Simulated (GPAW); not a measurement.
# A Na chain with an S atom bridging one bond: relaxation, then transmission at several levels, part 2 of 3

Aim: the conductance of a Na chain with an S atom bridging one bond after relaxation, and whether geometry, basis or functional moves it most.

GPAW 26.7.0; GPAW LCAO, PAW setups; relaxation of the junction within the symmetry of its start, lead ends held (the session's first sound run).

So far, transmission at the Fermi level (one spin): step 3 (GPAW, dzp) 0.0900. Also open channels of the lead at the Fermi level (one spin): step 3 1.

## 4. Single-zeta polarised basis

Level of this step: GPAW LCAO, PAW setups; Landauer transmission from Green's functions with principal layers (ASE), zero bias (GPAW).

One radial function a shell plus polarisation makes the matrices smaller; the question is what that costs.

Input file run.py:

```python
import json
import numpy as np
from ase import Atoms
from ase.transport.calculators import TransportCalculator
from gpaw import GPAW, FermiDirac
from gpaw.lcao.tools import get_lcao_hamiltonian
from scipy.linalg import eigh

# The junction with lead layers at both ends, along the third cell vector
device = Atoms(
    ['Na', 'Na', 'Na', 'Na', 'Na', 'Na', 'Na', 'S', 'Na', 'Na', 'Na', 'Na', 'Na', 'Na', 'Na'],
    positions=[
        [4.50000, 4.50000, 1.65000],
        [4.50000, 4.50000, 4.95000],
        [4.50000, 4.50000, 8.25000],
        [4.50000, 4.50000, 11.55000],
        [4.50000, 4.50000, 14.85000],
        [4.50000, 4.50000, 18.15000],
        [4.51662, 4.50000, 21.39381],
        [6.22873, 4.50000, 23.20000],
        [4.51662, 4.50000, 25.00619],
        [4.50000, 4.50000, 28.25000],
        [4.50000, 4.50000, 31.55000],
        [4.50000, 4.50000, 34.85000],
        [4.50000, 4.50000, 38.15000],
        [4.50000, 4.50000, 41.45000],
        [4.50000, 4.50000, 44.75000]],
    cell=[[9.0, 0.0, 0.0], [0.0, 9.0, 0.0], [0.0, 0.0, 46.4]],
    pbc=True)

# One principal layer of the lead: the first 4 atoms of the device
lead = Atoms(
    ['Na', 'Na', 'Na', 'Na'],
    positions=[
        [4.50000, 4.50000, 1.65000],
        [4.50000, 4.50000, 4.95000],
        [4.50000, 4.50000, 8.25000],
        [4.50000, 4.50000, 11.55000]],
    cell=[[9.0, 0.0, 0.0], [0.0, 9.0, 0.0], [0.0, 0.0, 13.2]],
    pbc=True)

settings = dict(mode='lcao', basis='szp(dzp)', xc='PBE', h=0.2,
                occupations=FermiDirac(0.1), maxiter=250,
                mixer=dict(beta=0.1, nmaxold=8, weight=100.0),
                convergence=dict(density=0.0001))
energies = np.arange(-2, 2 + 1e-9, 0.025)
eta = 0.0001
n1, n2 = 1, 1
# k and -k transmit alike, so half of the mesh across the current serves
mesh = [(i, j) for i in range(n1) for j in range(n2) if (i, j) <= (-i % n1, -j % n2)]
weights = np.array([1 if (i, j) == (-i % n1, -j % n2) else 2 for i, j in mesh]) / (n1 * n2)


def ground_state(atoms, size, txt):
    atoms.calc = GPAW(kpts={'size': size, 'gamma': True}, symmetry={'tolerance': 1e-3}, txt=txt, **settings)
    atoms.get_potential_energy()
    return atoms.calc.get_fermi_level()


def blocks(atoms, fermi, points, nz, cells):
    """H - E_F S and S between cell 0 and the cells above it, at each point across the current."""
    kz = np.arange(nz) / nz
    calc = atoms.calc.fixed_density(kpts=[(*k, z) for k in points for z in kz], symmetry='off', txt=None)
    H, S = get_lcao_hamiltonian(calc)
    H = (H - fermi * S).reshape(len(H), len(points), nz, *S.shape[1:])
    S = S.reshape(H.shape[1:])
    phases = [np.exp(-2j * np.pi * kz * R) / nz for R in cells]
    return [(np.einsum('skzij,z->ksij', H, p), np.einsum('kzij,z->kij', S, p)) for p in phases]


def pair(a, b):
    return np.block([[a, b], [b.T.conj(), a]])


def count_channels(h, s, cells, nk=240):
    """Half the number of times that the lead's bands cross each energy, unfolded to its shortest repeat."""
    b = len(h) // cells
    bands = []
    for k in (np.arange(nk + 1) + 0.5) / nk:
        hk, sk = h[:b, :b].copy(), s[:b, :b].copy()
        for R in range(1, cells):
            phase, block = np.exp(2j * np.pi * k * R), slice(R * b, (R + 1) * b)
            hk += h[:b, block] * phase + (h[:b, block] * phase).T.conj()
            sk += s[:b, block] * phase + (s[:b, block] * phase).T.conj()
        w, u = eigh(sk)
        x = u[:, w > 1e-5] / w[w > 1e-5]**0.5  # drop near-dependent combinations
        bands.append(np.r_[eigh(x.T.conj() @ hk @ x, eigvals_only=True), [1e9] * (w <= 1e-5).sum()])
    below = np.array(bands)[:, :, None] < energies
    return (below[1:] != below[:-1]).sum((0, 1)) / 2


fermi_lead = ground_state(lead, (1, 1, 9), 'lead.txt')
fermi_device = ground_state(device, (1, 1, 2), 'device.txt')
T, channels, eigen, tail, misfit, shifts = [], [], [], 0.0, 0.0, []
for first in range(0, len(mesh), 493):
    points = [(i / n1, j / n2) for i, j in mesh[first:first + 493]]
    (H0k, S0k), (H1k, S1k), (H2k, _) = blocks(lead, fermi_lead, points, 5, range(3))
    [(Hk, Sk)] = blocks(device, fermi_device, points, 2, [0])
    tail = max(tail, abs(H2k).max())
    for H0, S0, H1, S1, H, S in zip(H0k, S0k, H1k, S1k, Hk, Sk):
        n = len(S0)
        # Shift the lead onto the potential of the device's first layer
        shift = ((H[:, 0, 0] - H0[:, 0, 0]) / S0[0, 0]).real.mean()
        shifts.append(shift)
        misfit = max(misfit, abs(H[:, :n, :n] - H0 - shift * S0).max())
        Tk, Ck, Ek = [], [], []
        for s in range(len(H)):
            t = s % len(H0)  # a lead without moments serves both spins
            h1, s1 = pair(H0[t] + shift * S0, H1[t] + shift * S1), pair(S0, S1)
            leads = dict(h1=h1, s1=s1, energies=energies, eta=eta, eta1=eta, eta2=eta)
            calc = TransportCalculator(h=H[s], s=S, eigenchannels=3, **leads)
            Tk.append(calc.get_transmission())
            Ek.append(np.sort(calc.eigenchannels_ne, axis=0)[::-1])
            Ck.append(count_channels(h1, s1, 8))
        T.append(Tk)
        channels.append(Ck)
        eigen.append(Ek)
T, channels = np.array(T), np.array(channels)
mean, open_channels = np.einsum('kse,k->se', T, weights), np.einsum('kse,k->se', channels, weights)

print(f'basis functions: device {len(S)}, principal layer {n}')
print(f'Fermi level: lead {fermi_lead:.4f} eV, device {fermi_device:.4f} eV; lead shifted by {np.mean(shifts):.4f} eV')
print(f'largest coupling past the next layer {tail:.2e} eV, largest misfit of the first layer {misfit:.3f} eV')
print('  E-E_F (eV)   ' + 'T (one spin)  channels')
for e, t, c in zip(energies, mean.T, open_channels.T):
    print(f'{e:10.3f}  ', *[f'{x:11.4e}' for x in t], *[f'{x:9.4f}' for x in c])

kT = 8.617333e-5 * 300
fine = np.linspace(energies[0], energies[-1], 4001)
both = np.exp(np.interp(fine, energies, np.log(np.maximum(mean.sum(0) * 2 / len(mean), 1e-30))))
fermi = lambda mu: 1 / (1 + np.exp(np.clip((fine - mu) / kT, -200, 200)))
slope = fermi(0) * (1 - fermi(0)) / kT
G = np.trapezoid(both * slope, fine) / 2
seebeck = -np.trapezoid(both * slope * fine, fine) / (2 * G * 300) * 1e6
print(f'conductance at 300 K: {G:.5g} G0 a cell; thermopower {seebeck:.4g} uV/K')
bias = [0.1, 0.2, 0.5, 1.0, 1.5, 2.0]
current = [38.74 * np.trapezoid(both * (fermi(V / 2) - fermi(-V / 2)), fine) for V in bias]
for V, I in zip(bias, current):
    print(f'current from the zero-bias T(E) at {V} V: {I:.5g} uA')
zero = abs(energies).argmin()
json.dump(dict(energies=energies.tolist(), T=mean.tolist(), channels=open_channels.tolist(), G=G, seebeck=seebeck,
               bias=bias, current=current, tail=tail, misfit=misfit, shift=np.mean(shifts), n_device=len(S), n_lead=n,
               fermi=[fermi_lead, fermi_device], energy=device.get_potential_energy(),
               moments=device.get_magnetic_moments().tolist(), mesh=mesh, weights=weights.tolist(),
               T_k=T[:, :, zero].tolist(), eigen=np.array(eigen[0]).tolist()), open('result.json', 'w'))
```

On the command line:

```bash
> OMP_NUM_THREADS=1 OPENBLAS_NUM_THREADS=1 python run.py
```

What it wrote:

```text
basis functions: device 149, principal layer 40
Fermi level: lead -2.5061 eV, device -2.5908 eV; lead shifted by 0.0001 eV
largest coupling past the next layer 4.06e-12 eV, largest misfit of the first layer 0.018 eV
  E-E_F (eV)   T (one spin)  channels
    -2.000    1.8005e-09    0.0000
    -1.975    1.7975e-09    0.0000
    -1.950    1.7944e-09    0.0000
    -1.925    1.7914e-09    0.0000
    -1.900    1.7883e-09    0.0000
    -1.875    1.7853e-09    0.0000
    -1.850    1.7822e-09    0.0000
    -1.825    1.7791e-09    0.0000
    -1.800    1.7760e-09    0.0000
    -1.775    1.7729e-09    0.0000
    -1.750    1.7698e-09    0.0000
    -1.725    1.7667e-09    0.0000
    -1.700    1.7637e-09    0.0000
    -1.675    1.7606e-09    0.0000
    -1.650    1.7576e-09    0.0000
    -1.625    1.7546e-09    0.0000
[...]
1.825    2.6765e-01    3.0000
     1.850    2.6477e-01    3.0000
     1.875    2.6120e-01    3.0000
     1.900    2.5679e-01    3.0000
     1.925    2.5140e-01    3.0000
     1.950    2.4488e-01    3.0000
     1.975    2.3701e-01    3.0000
     2.000    2.2756e-01    3.0000
conductance at 300 K: 0.075878 G0 a cell; thermopower -0.5579 uV/K
current from the zero-bias T(E) at 0.1 V: 0.58603 uA
current from the zero-bias T(E) at 0.2 V: 1.1611 uA
current from the zero-bias T(E) at 0.5 V: 2.7396 uA
current from the zero-bias T(E) at 1.0 V: 4.8238 uA
current from the zero-bias T(E) at 1.5 V: 7.2662 uA
current from the zero-bias T(E) at 2.0 V: 11.919 uA
```

Wall time 82 s (1 thread of Arm Neoverse V2, shared host); peak memory 1.6 GiB.

This step gave:

| Quantity | Value |
| --- | --- |
| conductance | 0.07588 G₀ |
| largest coupling past the next principal layer | 4.06e-12 eV |
| largest misfit of the first principal layer | 0.01840 eV |
| shift that aligns the lead | 1.37e-4 eV |
| basis functions of the junction | 149 |
| basis functions of a principal layer | 40 |
| transmission at the Fermi level (one spin) | 0.07656 |

One spin. Transmission, zone mean against energy, zero at the Fermi level:

```
energy (eV)  transmission, zone mean
     -2.000                   1.8e-9
     -1.800                   1.8e-9
     -1.600                   1.8e-9
     -1.400                   1.7e-9
     -1.200                   1.7e-9
     -1.000                   1.8e-9
     -0.800                    0.980
     -0.600                  0.00202
     -0.400                   0.0301
     -0.200                   0.0613
      0.000                   0.0766
      0.200                   0.0711
      0.400                   0.0733
      0.600                   0.0887
      0.800                    0.113
      1.000                    0.144
      1.200                    0.185
      1.400                    0.229
      1.600                    0.266
      1.725                    0.276
      1.800                    0.270
      2.000                    0.228
```

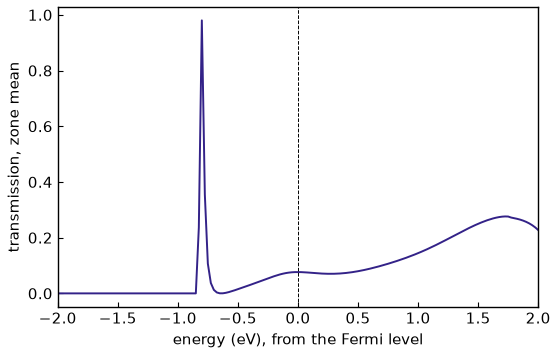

Transmission, zone mean against energy.

Crossings of the lead's bands, unfolded to its shortest repeat. The open channels, zone mean by energy, zero at the Fermi level:

```
energy (eV)  open channels, zone mean
    -1.0000                         0
    -0.7500                         1
    -0.5000                         1
    -0.2500                         1
     0.0000                         1
     0.2500                         1
     0.5000                         1
     0.7500                         1
     1.0000                         1
     1.2500                         1
     1.5000                         1
     1.7500                         1
     2.0000                         3
```

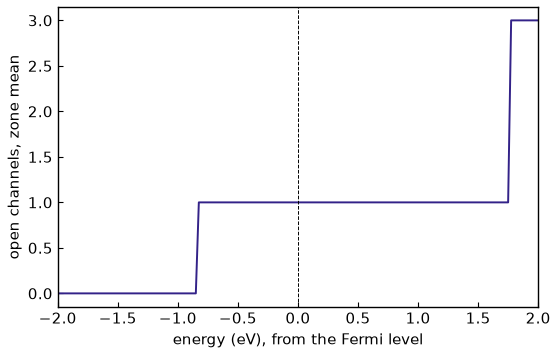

Open channels, zone mean against energy.

Not self-consistent under bias; the bias window is split evenly. Table of current through one cell, from the zero-bias transmission by bias:

```
bias (V)  current through one cell, from the zero-bias transmission (μA)
   0.100                                                           0.586
   0.200                                                            1.16
   0.500                                                            2.74
   1.000                                                            4.82
   1.500                                                            7.27
   2.000                                                            11.9
```

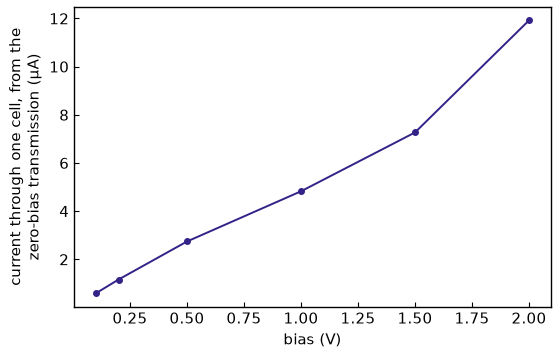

Current through one cell, from the zero-bias transmission against bias.

Transmission of the three most open eigenchannels against energy, zero at the Fermi level:

```
energy (eV)  channel 1  channel 2  channel 3
     -1.000     1.8e-9          0          0
     -0.500     0.0150     1.9e-9          0
      0.000     0.0766     1.4e-9          0
      0.500     0.0796     1.3e-9          0
      1.000      0.144     1.1e-9          0
      1.500      0.250    8.7e-10          0
      2.000      0.219    0.00779     5.8e-4
```

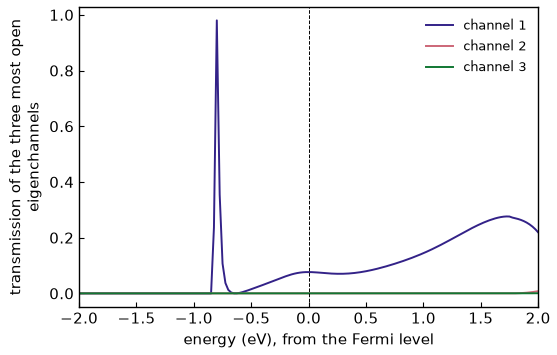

Transmission of the three most open eigenchannels against energy.

The conductance, 0.0759 G₀, lies 15 % below that of the dzp run.

## 5. Minimal basis

The minimal basis is the cheapest rung: no second zeta and no polarisation.

Changes to run.py since step 4:

```diff
@@ -41,3 +41,3 @@
 
-settings = dict(mode='lcao', basis='szp(dzp)', xc='PBE', h=0.2,
+settings = dict(mode='lcao', basis='sz(dzp)', xc='PBE', h=0.2,
                 occupations=FermiDirac(0.1), maxiter=250,
```

What it wrote:

```text
basis functions: device 102, principal layer 28
Fermi level: lead -2.4845 eV, device -2.5780 eV; lead shifted by -0.0001 eV
largest coupling past the next layer 4.26e-12 eV, largest misfit of the first layer 0.019 eV
  E-E_F (eV)   T (one spin)  channels
    -2.000    4.8343e-13    0.0000
    -1.975    4.8117e-13    0.0000
    -1.950    4.7891e-13    0.0000
[...]
1.975    2.6331e-01    3.0000
     2.000    2.5431e-01    3.0000
conductance at 300 K: 0.048601 G0 a cell; thermopower -8.288 uV/K
current from the zero-bias T(E) at 0.1 V: 0.37522 uA
current from the zero-bias T(E) at 0.2 V: 0.74272 uA
current from the zero-bias T(E) at 0.5 V: 1.7484 uA
current from the zero-bias T(E) at 1.0 V: 3.1665 uA
current from the zero-bias T(E) at 1.5 V: 5.9438 uA
current from the zero-bias T(E) at 2.0 V: 11.516 uA
```

Wall time 64 s (1 thread); peak memory 1.5 GiB.

This step gave:

- conductance: 0.04860 G₀
- thermopower: -8.288 μV/K
- largest coupling past the next principal layer: 4.26e-12 eV
- largest misfit of the first principal layer: 0.01913 eV
- shift that aligns the lead: -6.50e-5 eV
- basis functions of the junction: 102
- basis functions of a principal layer: 28
- transmission at the Fermi level (one spin): 0.04910

The conductance, 0.0486 G₀, lies 45 % below that of the dzp run.

## 6. RPBE in the dzp basis: xc = "RPBE"

Back in the dzp basis, the functional changes from PBE to RPBE, to set the spread between functionals beside that between bases.

Changes to run.py since step 5:

```diff
@@ -41,3 +41,3 @@
 
-settings = dict(mode='lcao', basis='sz(dzp)', xc='PBE', h=0.2,
+settings = dict(mode='lcao', basis='dzp', xc='RPBE', h=0.2,
                 occupations=FermiDirac(0.1), maxiter=250,
```

What it wrote:

```text
basis functions: device 251, principal layer 68
Fermi level: lead -2.4036 eV, device -2.5009 eV; lead shifted by 0.0031 eV
largest coupling past the next layer 2.11e-11 eV, largest misfit of the first layer 0.021 eV
  E-E_F (eV)   T (one spin)  [channel counts left out]
    -2.000    4.6826e-10
    -1.975    4.6719e-10
    -1.950    4.6609e-10
[...]
1.975    2.4164e-01
     2.000    2.2409e-01
conductance at 300 K: 0.087688 G0 a cell; thermopower -0.787 uV/K
current from the zero-bias T(E) at 0.1 V: 0.67727 uA
current from the zero-bias T(E) at 0.2 V: 1.342 uA
current from the zero-bias T(E) at 0.5 V: 3.1666 uA
current from the zero-bias T(E) at 1.0 V: 5.5427 uA
current from the zero-bias T(E) at 1.5 V: 8.5476 uA
current from the zero-bias T(E) at 2.0 V: 14.374 uA
```

Run time: 2 min. Hardware: 1 thread; peak memory 1.6 GiB.

Numbers from this step:

| Item | Value |
| --- | --- |
| conductance | 0.08769 G₀ |
| largest coupling past the next principal layer | 2.11e-11 eV |
| largest misfit of the first principal layer | 0.02114 eV |
| shift that aligns the lead | 0.003139 eV |
| basis functions of the junction | 251 |
| basis functions of a principal layer | 68 |
| transmission at the Fermi level (one spin) | 0.08847 |

The conductance, 0.0877 G₀, lies 1.6 % below that of the dzp run.

## 7. The structure as built: geometry = "as built"

The dzp basis with PBE on the structure as first built shows what the relaxation was worth.

Changes to run.py since step 6:

```diff
@@ -18,5 +18,5 @@
         [4.50000, 4.50000, 18.15000],
-        [4.51662, 4.50000, 21.39381],
-        [6.22873, 4.50000, 23.20000],
-        [4.51662, 4.50000, 25.00619],
+        [4.50000, 4.50000, 21.45000],
+        [6.28746, 4.50000, 23.20000],
+        [4.50000, 4.50000, 24.95000],
         [4.50000, 4.50000, 28.25000],
@@ -41,3 +41,3 @@
 
-settings = dict(mode='lcao', basis='dzp', xc='RPBE', h=0.2,
+settings = dict(mode='lcao', basis='dzp', xc='PBE', h=0.2,
                 occupations=FermiDirac(0.1), maxiter=250,
```

What it wrote:

```text
basis functions: device 251, principal layer 68
Fermi level: lead -2.4844 eV, device -2.5757 eV; lead shifted by 0.0005 eV
largest coupling past the next layer 4.16e-12 eV, largest misfit of the first layer 0.018 eV
  E-E_F (eV)   T (one spin)  channels
    -2.000    5.7280e-10    0.0000
    -1.975    5.7180e-10    0.0000
    -1.950    5.7077e-10    0.0000
[...]
1.975    3.1526e-01    3.0000
     2.000    2.9571e-01    3.0000
conductance at 300 K: 0.094624 G0 a cell; thermopower -1.594 uV/K
current from the zero-bias T(E) at 0.1 V: 0.73097 uA
current from the zero-bias T(E) at 0.2 V: 1.4493 uA
current from the zero-bias T(E) at 0.5 V: 3.4396 uA
current from the zero-bias T(E) at 1.0 V: 6.1974 uA
current from the zero-bias T(E) at 1.5 V: 8.812 uA
current from the zero-bias T(E) at 2.0 V: 12.513 uA
```

It took 92 s on 1 thread; peak memory 1.6 GiB.

Numbers from this step:

```yaml
conductance: 0.09462 G₀
thermopower: -1.594 μV/K
largest_coupling_past_the_next_principal_layer: 4.16e-12 eV
largest_misfit_of_the_first_principal_layer: 0.01773 eV
shift_that_aligns_the_lead: 4.90e-4 eV
transmission_at_the_fermi_level_one_spin: 0.09542
```

One spin. The transmission, zone mean by energy, zero at the Fermi level:

```
energy (eV)  transmission, zone mean
     -2.000                  5.7e-10
     -1.800                  5.6e-10
     -1.600                  5.5e-10
     -1.400                  5.3e-10
     -1.200                  4.9e-10
     -1.000                  3.0e-10
     -0.825                    0.305
     -0.800                   0.0663
     -0.600                   0.0108
     -0.400                   0.0420
     -0.200                   0.0759
      0.000                   0.0954
      0.200                   0.0915
      0.400                   0.0959
      0.600                    0.118
      0.800                    0.153
      1.000                    0.199
      1.200                    0.260
      1.400                    0.329
      1.600                    0.384
      1.725                    0.397
      1.800                    0.386
      2.000                    0.296
```

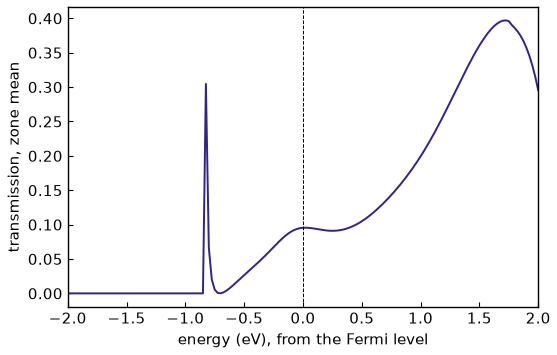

Transmission, zone mean against energy.

The conductance, 0.0946 G₀, lies 6.2 % above that of the dzp run.

## 8. The ladder

Times are for 1 thread of Arm Neoverse V2, shared host. Results by setting:

```
no.       run  conductance (G₀)   time  memory (GiB)
  1       dzp           0.08912   92 s           1.6
  2       szp           0.07588   82 s           1.6
  3        sz           0.04860   64 s           1.5
  4  dzp RPBE           0.08769  2 min           1.6
  5   asbuilt           0.09462   92 s           1.6
```

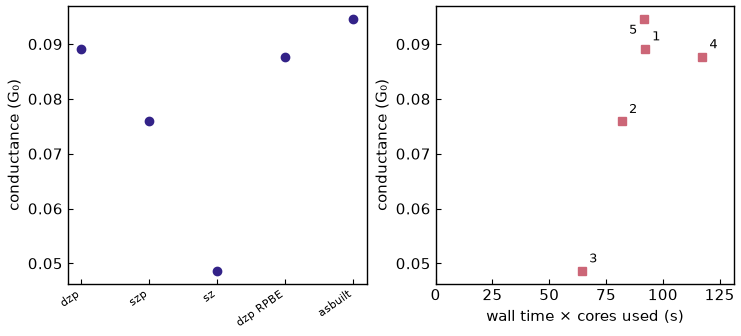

The series as plots; the last panel sets the first result against cost, with the runs numbered as in the table.

(Part 2 of 3 ends here.)

[Logs are printed without paths, hosts, clocks, repeated set-up lines and the standing remarks that a program may print on its own settings, such as how far it seeks lower states.]

[Hosts, paths, dates, database ids (printed as entryN), source tags and the programs' standing remarks are cut or masked in the printed files.]
